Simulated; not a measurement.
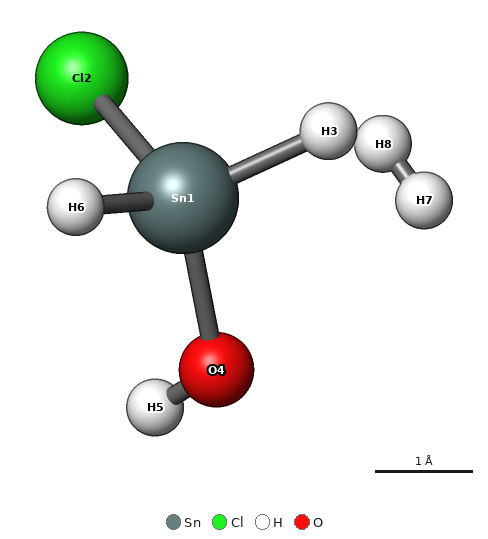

The input geometry (ball-and-stick view, seen at a tilt; atoms are numbered from 1 in the order of the input). Sticks mark near contacts. Bond lengths as drawn: Cl–Sn 2.36 Å, H–H 0.75 Å, H–O 0.95 Å, H–Sn 1.69 to 1.70 Å and O–Sn 1.95 Å.

## SnH5ClO: nudged elastic band

System: SnH5ClO.
Method: RHF/def2-SVP.

It belongs to a series of runs on one base structure; here: band between the two ends. Figures and captions count atoms from 1; the log counts them from 0 in places.

Input file
```yaml
crystal:
  periodic: [false, false, false]
  atoms:
    - { symbol: Sn, position_ang: [-0.197198, -0.49193, -0.173628] }
    - { symbol: Cl, position_ang: [-0.527912, -0.478302, 2.161247] }
    - { symbol: H, position_ang: [1.453376, -0.308144, -0.492114] }
    - { symbol: O, position_ang: [-1.085085, 1.102251, -0.870401] }
    - { symbol: H, position_ang: [-1.902611, 1.379599, -0.484581] }
    - { symbol: H, position_ang: [-0.950865, -1.894657, -0.761204] }
    - { symbol: H, position_ang: [1.3228, 2.950486, 1.177609] }
    - { symbol: H, position_ang: [1.309996, 2.557196, 1.812472] }
basis:
  gaussian: { orbitals: def2-SVP }
hamiltonian:
  xc: hf
neb:
  order_check: false
  images: 7
  f_tol: 0.05
  max_iterations: 60
  spring: { min: 2.0, max: 10.0 }
  final_atoms:
    - { symbol: Sn, position_ang: [0.66672407, 0.02208956, -0.53166676] }
    - { symbol: Cl, position_ang: [-0.96395513, 1.50532214, 3.26439294] }
    - { symbol: H, position_ang: [0.88865915, 0.37824319, -2.18608834] }
    - { symbol: O, position_ang: [-0.7846476, 1.21535357, 0.128066] }
    - { symbol: H, position_ang: [-1.55667893, 1.33114247, -0.40520748] }
    - { symbol: H, position_ang: [0.15013789, -1.58466218, -0.29811402] }
    - { symbol: H, position_ang: [2.00484868, 0.44056208, 0.42365545] }
    - { symbol: H, position_ang: [-0.98258713, 1.50844816, 1.97436221] }
  initial_path:
    images:
      - { positions_ang: [[-0.197198, -0.49193, -0.173628], [-0.527912, -0.478302, 2.161247], [1.453376, -0.308144, -0.492114], [-1.085085, 1.102251, -0.870401], [-1.902611, 1.379599, -0.484581], [-0.950865, -1.894657, -0.761204], [1.3228, 2.950486, 1.177609], [1.309996, 2.557196, 1.812472]] }
      - { positions_ang: [[-0.14823137, -0.3700426, -0.12803497], [-0.39560939, -0.34976096, 2.31304762], [1.4997603, -0.2350356, -0.51211441], [-1.04440481, 1.22342622, -0.81938899], [-1.89715238, 1.37335334, -0.5845546], [-0.91911282, -1.77875172, -0.70818553], [1.18389487, 2.65835554, 1.03953965], [1.1433566, 2.29495479, 1.76909123]] }
      - { positions_ang: [[-0.09926474, -0.2481552, -0.08244194], [-0.26330677, -0.22121992, 2.46484824], [1.5461446, -0.16192721, -0.53211482], [-1.00372462, 1.34460144, -0.76837698], [-1.89169375, 1.36710768, -0.6845282], [-0.88736065, -1.66284645, -0.65516706], [1.04498973, 2.36622509, 0.90147031], [0.97671721, 2.03271358, 1.72571047]] }
      - { positions_ang: [[-0.05029811, -0.12626781, -0.03684891], [-0.13100416, -0.09267889, 2.61664885], [1.5925289, -0.08881881, -0.55211523], [-0.96304444, 1.46577666, -0.71736497], [-1.88623513, 1.36086202, -0.7845018], [-0.85560847, -1.54694117, -0.6021486], [0.9060846, 2.07409463, 0.76340096], [0.81007781, 1.77047237, 1.6823297]] }
      - { positions_ang: [[-0.00133147, -0.00438041, 0.00874412], [0.00129845, 0.03586215, 2.76844947], [1.6389132, -0.01571042, -0.57211563], [-0.92236425, 1.58695188, -0.66635296], [-1.8807765, 1.35461636, -0.88447541], [-0.8238563, -1.4310359, -0.54913013], [0.76717947, 1.78196418, 0.62533161], [0.64343841, 1.50823116, 1.63894893]] }
      - { positions_ang: [[0.16568241, 0.00223708, -0.1263586], [-0.24001494, 0.40322715, 2.89243534], [1.45134968, 0.08277799, -0.97560881], [-0.88793509, 1.4940523, -0.46774822], [-1.79975211, 1.34874789, -0.76465842], [-0.58035775, -1.46944247, -0.4863761], [1.07659677, 1.44661365, 0.57491257], [0.23693203, 1.50828541, 1.72280225]] }
      - { positions_ang: [[0.3326963, 0.00885458, -0.26146132], [-0.48132834, 0.77059215, 3.01642121], [1.26378617, 0.18126639, -1.37910199], [-0.85350593, 1.40115272, -0.26914348], [-1.71872772, 1.34287942, -0.64484144], [-0.3368592, -1.50784904, -0.42362207], [1.38601407, 1.11126313, 0.52449353], [-0.16957436, 1.50833966, 1.80665557]] }
      - { positions_ang: [[0.49971019, 0.01547207, -0.39656404], [-0.72264173, 1.13795714, 3.14040707], [1.07622266, 0.27975479, -1.78259516], [-0.81907676, 1.30825314, -0.07053874], [-1.63770333, 1.33701095, -0.52502446], [-0.09336066, -1.54625561, -0.36086805], [1.69543138, 0.77591261, 0.47407449], [-0.57608074, 1.50839391, 1.89050889]] }
      - { positions_ang: [[0.66672407, 0.02208956, -0.53166676], [-0.96395513, 1.50532214, 3.26439294], [0.88865915, 0.37824319, -2.18608834], [-0.7846476, 1.21535357, 0.128066], [-1.55667893, 1.33114247, -0.40520748], [0.15013789, -1.58466218, -0.29811402], [2.00484868, 0.44056208, 0.42365545], [-0.98258713, 1.50844816, 1.97436221]] }
```

Run on 1 thread of Arm Neoverse V2, 24 GiB of memory available, shared host.

Launched with:
```bash
dft run input.yaml --threads 1 --pin off --max-ram 2048MiB --backend cpu --events-out ev --progress --plain --runs-dir out
```

Log
```
Engine: dft, aarch64-unknown-linux-gnu
Functional definition: HF
  exchange = exact_x
  correlation = 0
949 factors; integrals over basis functions are off by at most 3.3e-4 eV
mean field evaluation 1: about -20417.0072 eV, gradient 3.7e1 eV
mean field evaluation 2: about -20417.0127 eV, gradient 3.7e1 eV
mean field evaluation 4: about -20419.9115 eV, gradient 2.3e0 eV
mean field evaluation 8: about -20419.9318 eV, gradient 1.4e-4 eV
mean field -20419.93175055 eV, -750.4186507059 hartree, gradient 2.2e-5 eV, S^2 0.000000; 0 other end points of the search recorded, 0 dependent functions left out
the calculation of the forces begins
reference -20419.93175055 eV, -750.4186507059 hartree; 26, 26 occupied and 57, 57 virtual orbitals, 949 factors
951 factors; integrals over basis functions are off by at most 8.8e-4 eV
mean field evaluation 16: about -20419.5059 eV, gradient 5.8e-1 eV
mean field -20419.51462262 eV, -750.4033215371 hartree, gradient 2.4e-5 eV, S^2 0.000000; 0 other end points of the search recorded, 0 dependent functions left out
[... from here on the field's lines of each further geometry are left out, up to the last ...]
NEB iter   1: max|band force component| = 4.844e0 eV/Å  barrier→ = 4.7980 eV  barrier← = 4.3809 eV  Δτ_max = 0.2000 Å  (277 SCF iters)
NEB iter   2: max|band force component| = 3.904e0 eV/Å  barrier→ = 3.4845 eV  barrier← = 3.0673 eV  Δτ_max = 0.2000 Å  (219 SCF iters)
NEB iter   3: max|band force component| = 1.585e0 eV/Å  barrier→ = 2.7071 eV  barrier← = 2.2900 eV  Δτ_max = 0.2000 Å  (212 SCF iters)
NEB iter   4: max|band force component| = 8.654e-1 eV/Å  barrier→ = 2.8090 eV  barrier← = 2.3919 eV  Δτ_max = 0.2000 Å  (213 SCF iters)
NEB iter   5: max|band force component| = 2.577e0 eV/Å  barrier→ = 2.5019 eV  barrier← = 2.0848 eV  Δτ_max = 0.1017 Å  (213 SCF iters)
NEB iter   6: max|band force component| = 1.323e0 eV/Å  barrier→ = 2.4721 eV  barrier← = 2.0550 eV  Δτ_max = 0.1001 Å  (224 SCF iters)
NEB iter   7: max|band force component| = 6.590e-1 eV/Å  barrier→ = 2.4426 eV  barrier← = 2.0255 eV  Δτ_max = 0.2000 Å  (226 SCF iters)
NEB iter   8: max|band force component| = 5.036e-1 eV/Å  barrier→ = 2.3958 eV  barrier← = 1.9786 eV  Δτ_max = 0.1991 Å  (220 SCF iters)
NEB iter   9: max|band force component| = 9.646e-1 eV/Å  barrier→ = 2.3137 eV  barrier← = 1.8966 eV  CI = image 3  Δτ_max = 0.2000 Å  (223 SCF iters)
NEB iter  10: max|band force component| = 5.977e-1 eV/Å  barrier→ = 2.4563 eV  barrier← = 2.0392 eV  CI = image 3  Δτ_max = 0.2000 Å  (225 SCF iters)
NEB iter  11: max|band force component| = 2.074e0 eV/Å  barrier→ = 2.4197 eV  barrier← = 2.0026 eV  CI = image 3  Δτ_max = 0.0993 Å  (207 SCF iters)
NEB iter  12: max|band force component| = 4.685e-1 eV/Å  barrier→ = 2.4046 eV  barrier← = 1.9875 eV  CI = image 3  Δτ_max = 0.1431 Å  (209 SCF iters)
NEB iter  13: max|band force component| = 4.426e-1 eV/Å  barrier→ = 2.3899 eV  barrier← = 1.9728 eV  CI = image 3  Δτ_max = 0.1352 Å  (209 SCF iters)
NEB iter  14: max|band force component| = 2.756e-1 eV/Å  barrier→ = 2.3873 eV  barrier← = 1.9702 eV  CI = image 3  Δτ_max = 0.0883 Å  (214 SCF iters)
NEB iter  15: max|band force component| = 2.482e-1 eV/Å  barrier→ = 2.3859 eV  barrier← = 1.9688 eV  CI = image 3  Δτ_max = 0.1852 Å  (215 SCF iters)
NEB iter  16: max|band force component| = 2.724e0 eV/Å  barrier→ = 2.3857 eV  barrier← = 1.9686 eV  CI = image 3  Δτ_max = 0.1009 Å  (225 SCF iters)
NEB iter  17: max|band force component| = 1.117e0 eV/Å  barrier→ = 2.3857 eV  barrier← = 1.9685 eV  CI = image 3  Δτ_max = 0.1237 Å  (212 SCF iters)
NEB iter  18: max|band force component| = 1.264e0 eV/Å  barrier→ = 2.3856 eV  barrier← = 1.9685 eV  CI = image 3  Δτ_max = 0.0604 Å  (202 SCF iters)
NEB iter  19: max|band force component| = 2.625e-1 eV/Å  barrier→ = 2.3856 eV  barrier← = 1.9685 eV  CI = image 3  Δτ_max = 0.0321 Å  (193 SCF iters)
NEB iter  20: max|band force component| = 9.503e-2 eV/Å  barrier→ = 2.3856 eV  barrier← = 1.9685 eV  CI = image 3  Δτ_max = 0.0076 Å  (196 SCF iters)
NEB iter  21: max|band force component| = 6.767e-2 eV/Å  barrier→ = 2.3856 eV  barrier← = 1.9685 eV  CI = image 3  Δτ_max = 0.0258 Å  (197 SCF iters)
NEB iter  22: max|band force component| = 1.239e-1 eV/Å  barrier→ = 2.3856 eV  barrier← = 1.9685 eV  CI = image 3  Δτ_max = 0.0128 Å  (189 SCF iters)
the calculation of the forces begins
reference -20419.31576162 eV, -750.3960135303 hartree; 26, 26 occupied and 57, 57 virtual orbitals, 954 factors
952 factors; integrals over basis functions are off by at most 1.2e-3 eV
mean field evaluation 1280: about -20417.5350 eV, gradient 8.8e-1 eV
mean field -20417.54611990 eV, -750.3309803965 hartree, gradient 8.6e-6 eV, S^2 0.000000; 1 other end points of the search recorded, 0 dependent functions left out
the calculation of the forces begins
reference -20417.54611990 eV, -750.3309803965 hartree; 26, 26 occupied and 57, 57 virtual orbitals, 952 factors
NEB iter  23: max|band force component| = 3.297e-2 eV/Å  barrier→ = 2.3856 eV  barrier← = 1.9685 eV  CI = image 3  Δτ_max = 0.0000 Å  (496 SCF iters)
```

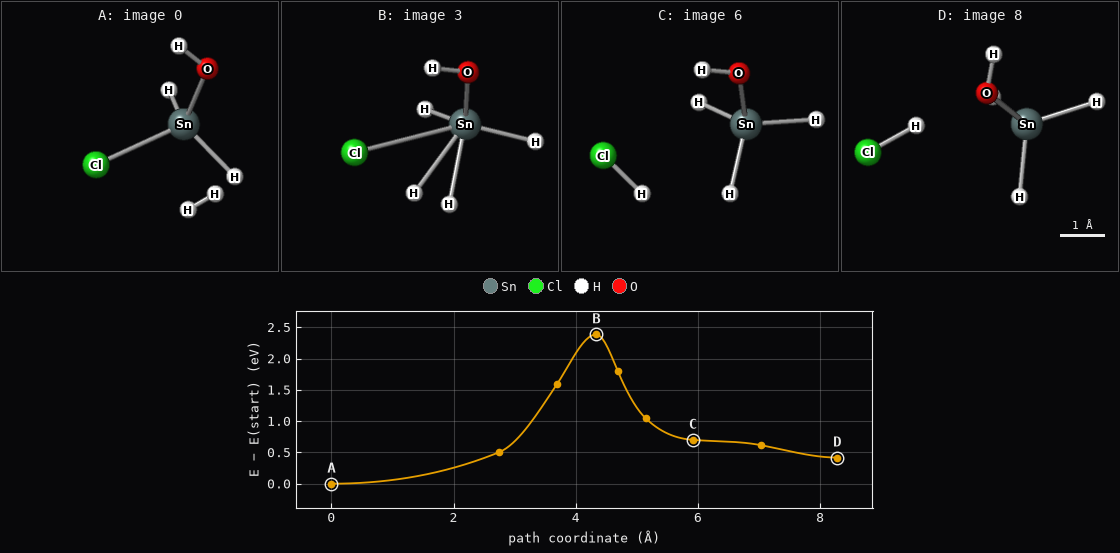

Images of the last band (counted from 0; ball-and-stick, seen at a tilt) above the energy along the path; the line is a cubic interpolation that uses the forces. The highest image is number 3, 2.386 eV above the start and 1.969 eV above the end (the climbing image); the end lies 0.417 eV above the start. The path is 8.28 Å long. The band converged in 23 iterations.

```
Total energy: -20417.54611990 eV, -750.3309803965 hartree
Atom 0 at     0.225670     0.162232    -0.276084 Å, force     0.000007     0.000225    -0.000523 eV/Å
Atom 1 at    -1.034134     0.825296     2.271831 Å, force     0.000119     0.000008    -0.000088 eV/Å
Atom 2 at     1.486510     0.417644    -1.390958 Å, force    -0.000094     0.000022     0.000182 eV/Å
Atom 3 at    -1.200107     1.299669    -0.924495 Å, force     0.000035    -0.000528     0.001010 eV/Å
Atom 4 at    -1.862551     1.494441    -0.273957 Å, force    -0.000028     0.000220    -0.000708 eV/Å
Atom 5 at    -0.051750    -1.435861     0.174178 Å, force    -0.000134    -0.000052    -0.000089 eV/Å
Atom 6 at     1.296556     1.019833     1.129011 Å, force    -0.000027    -0.000007     0.000065 eV/Å
Atom 7 at     0.562307     1.033245     1.659874 Å, force     0.000122     0.000114     0.000151 eV/Å
Dipole moment:     0.618704    -0.395045    -0.498205 e Å
this run last wrote the band of iteration 23 to [file]
```

The last band as extended XYZ (Å, eV, eV/Å)
```
8
Properties=species:S:1:pos:R:3:forces:R:3 image=0 energy=-20419.93175
Sn   -0.1972   -0.4919   -0.1736    0.0048   0.0023   0.0017
Cl   -0.5279   -0.4783    2.1612    0.0008  -0.0020  -0.0012
H     1.4534   -0.3081   -0.4921    0.0002  -0.0031  -0.0022
O    -1.0851    1.1023   -0.8704   -0.0240   0.0097   0.0053
H    -1.9026    1.3796   -0.4846    0.0214  -0.0063  -0.0095
H    -0.9509   -1.8947   -0.7612   -0.0015  -0.0010   0.0038
H     1.3228    2.9505    1.1776    0.0010   0.0002   0.0033
H     1.3100    2.5572    1.8125   -0.0028   0.0001  -0.0011
8
Properties=species:S:1:pos:R:3:forces:R:3 image=1 energy=-20419.43024
Sn   -0.1302    0.0250   -0.1708   -0.1599  -0.0858   0.0026
Cl   -1.0038    0.5338    1.9975    0.0714  -0.0733  -0.0630
H     1.3071    0.6378   -0.8433   -0.0693   0.0476   0.2868
O    -1.5323    0.9796   -1.1364   -0.1282  -0.1259  -0.1165
H    -2.1858    1.3213   -0.5420   -0.1277  -0.0021  -0.1711
H    -0.1150   -1.6655   -0.0976   -0.1889  -0.1186  -0.2061
H     1.8241    1.5131    1.3412    0.2869   0.1772   0.1253
H     1.2584    1.4714    1.8208    0.3157   0.1809   0.1420
8
Properties=species:S:1:pos:R:3:forces:R:3 image=2 energy=-20418.34254
Sn    0.0468    0.1266   -0.1766   -0.5000  -0.1114   0.2368
Cl   -1.1142    0.6656    2.0610   -0.1793  -0.3346  -0.5235
H     1.4100    0.5118   -1.1739   -0.2057   0.0885   0.5423
O    -1.3267    1.2115   -1.0069   -0.2303  -0.0428  -0.1893
H    -1.9786    1.4313   -0.3548   -0.1830   0.0850  -0.1838
H     0.0050   -1.5261    0.1410   -0.1125  -0.2312  -0.1410
H     1.4948    1.2065    1.2145    0.5498   0.2732   0.2308
H     0.8855    1.1893    1.6651    0.8610   0.2732   0.0277
8
Properties=species:S:1:pos:R:3:forces:R:3 image=3 energy=-20417.54612
Sn    0.2257    0.1622   -0.2761    0.0000   0.0002  -0.0005
Cl   -1.0341    0.8253    2.2718    0.0001   0.0000  -0.0001
H     1.4865    0.4176   -1.3910   -0.0001   0.0000   0.0002
O    -1.2001    1.2997   -0.9245    0.0000  -0.0005   0.0010
H    -1.8626    1.4944   -0.2740    0.0000   0.0002  -0.0007
H    -0.0517   -1.4359    0.1742   -0.0001  -0.0001  -0.0001
H     1.2966    1.0198    1.1290    0.0000   0.0000   0.0001
H     0.5623    1.0332    1.6599    0.0001   0.0001   0.0002
8
Properties=species:S:1:pos:R:3:forces:R:3 image=4 energy=-20418.12751
Sn    0.3083    0.1761   -0.3103    0.7517   0.1225  -0.2007
Cl   -0.9308    0.8751    2.3420    0.6239   0.3112   0.4589
H     1.4855    0.3633   -1.4881    0.1135  -0.1626  -0.6353
O    -1.1609    1.3368   -0.8925    0.1523  -0.1303   0.1212
H    -1.8243    1.5561   -0.2538    0.0656  -0.0565  -0.0130
H    -0.1255   -1.4093    0.1343   -0.0129   0.1792  -0.1011
H     1.3120    0.9197    1.0194   -0.0206  -0.3051  -0.7916
H     0.3582    0.9987    1.8185   -1.6734   0.0415   1.1617
8
Properties=species:S:1:pos:R:3:forces:R:3 image=5 energy=-20418.88760
Sn    0.4033    0.1865   -0.3930    0.2169   0.0104  -0.1819
Cl   -0.9487    0.9303    2.5522   -0.1379   0.1056   0.3810
H     1.4418    0.2937   -1.7142   -0.0023  -0.1526  -0.4020
O    -1.1446    1.3032   -0.8648    0.1063  -0.0220   0.0181
H    -1.7989    1.4928   -0.2085    0.1016  -0.0808   0.0118
H    -0.0888   -1.3729    0.0951    0.0338   0.0755  -0.1193
H     1.3380    0.9156    0.8705    0.0365  -0.0464  -0.2244
H     0.2203    1.0674    2.0320   -0.3548   0.1102   0.5168
8
Properties=species:S:1:pos:R:3:forces:R:3 image=6 energy=-20419.23172
Sn    0.4704    0.1735   -0.5523    0.0180  -0.0044  -0.0264
Cl   -1.0623    0.9625    2.8173   -0.0399   0.0082   0.0471
H     1.2952    0.1930   -2.0365   -0.0141  -0.0228  -0.0544
O    -1.1193    1.2940   -0.8467    0.0156   0.0014  -0.0064
H    -1.7188    1.4017   -0.1240    0.0202  -0.0124   0.0068
H    -0.0096   -1.3880   -0.0584    0.0117  -0.0036  -0.0321
H     1.4358    0.9025    0.6659    0.0158  -0.0078  -0.0301
H     0.1311    1.2772    2.5041   -0.0273   0.0413   0.0956
8
Properties=species:S:1:pos:R:3:forces:R:3 image=7 energy=-20419.31576
Sn    0.5708    0.1246   -0.5343    0.0227  -0.0045   0.0013
Cl   -0.9113    0.9282    3.0624    0.0311  -0.0209   0.0577
H     1.1656    0.1712   -2.1301   -0.0285   0.0056  -0.0200
O    -0.8743    1.4666   -0.3836    0.0560   0.0329   0.1059
H    -1.7632    1.1752   -0.2552   -0.0088  -0.0400  -0.0267
H    -0.0510   -1.4099   -0.1237   -0.0094  -0.0021  -0.0241
H     1.7233    0.6852    0.5873    0.0645  -0.0509  -0.0149
H    -0.4374    1.6753    2.1467   -0.1276   0.0798  -0.0790
8
Properties=species:S:1:pos:R:3:forces:R:3 image=8 energy=-20419.51462
Sn    0.6667    0.0221   -0.5317    0.0003  -0.0022   0.0053
Cl   -0.9640    1.5053    3.2644    0.0001   0.0010  -0.0086
H     0.8887    0.3782   -2.1861   -0.0034   0.0018   0.0030
O    -0.7846    1.2154    0.1281    0.0039  -0.0091   0.0014
H    -1.5567    1.3311   -0.4052    0.0019   0.0050  -0.0005
H     0.1501   -1.5847   -0.2981    0.0007  -0.0006  -0.0034
H     2.0048    0.4406    0.4237   -0.0015   0.0023  -0.0028
H    -0.9826    1.5084    1.9744   -0.0020   0.0017   0.0056
```

Results in brief

```json
{"quantity": "outcome", "value": "converged"}
{"quantity": "highest image above the start", "value": "2.386 eV"}
{"quantity": "highest image above the end", "value": "1.968 eV"}
{"quantity": "wall time", "value": "4.6 min"}
{"quantity": "peak memory", "value": "0.16 GiB"}
```

Whether the highest image is a saddle point, and of what order, was not checked.
